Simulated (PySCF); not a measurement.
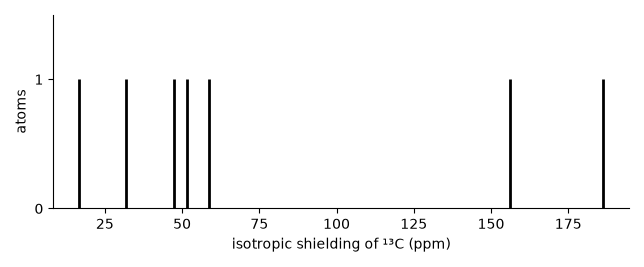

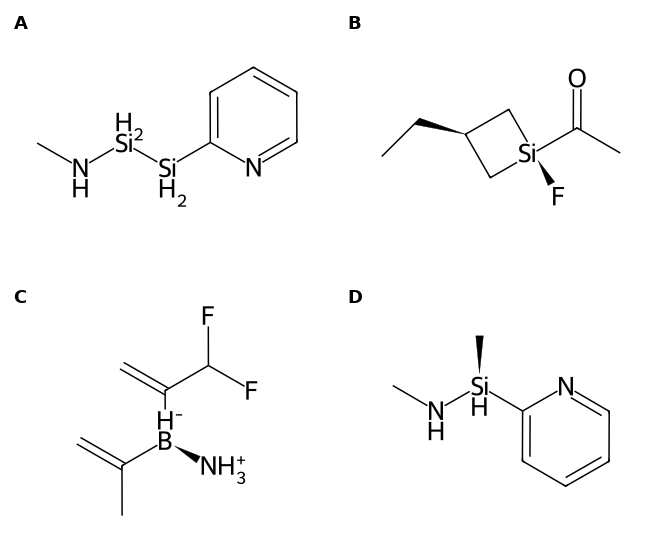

The sticks are computed shieldings of one of the molecules, for one fixed geometry (GFN2-xTB) with near-equal lines merged to their mean. Low shielding means a high chemical shift. Method: GIAO PBE0/pcSseg-1 NMR shielding, non-relativistic, gas phase (PySCF 2.14.0).

### Match the spectrum to a structure.

D, `CN[Si@@H](C)c1ccccn1`. Its 7 C atoms give lines at 16.7, 32.0, 47.3, 51.7, 58.9, 156.3, 186.2 ppm.

The geometry is semi-empirical. Around B, Si such bond lengths and angles can be off by a tenth of an ångström or more and by several degrees, and values that hang on the shape move with them.

Timing: 4 timed runs behind this (PBE0/pcSseg-1 NMR shielding; inputs of 22 to 23 atoms) needed 56 to 81 s of wall time each, on one thread of Arm Neoverse V1. The hosts were shared, so the times are rough.
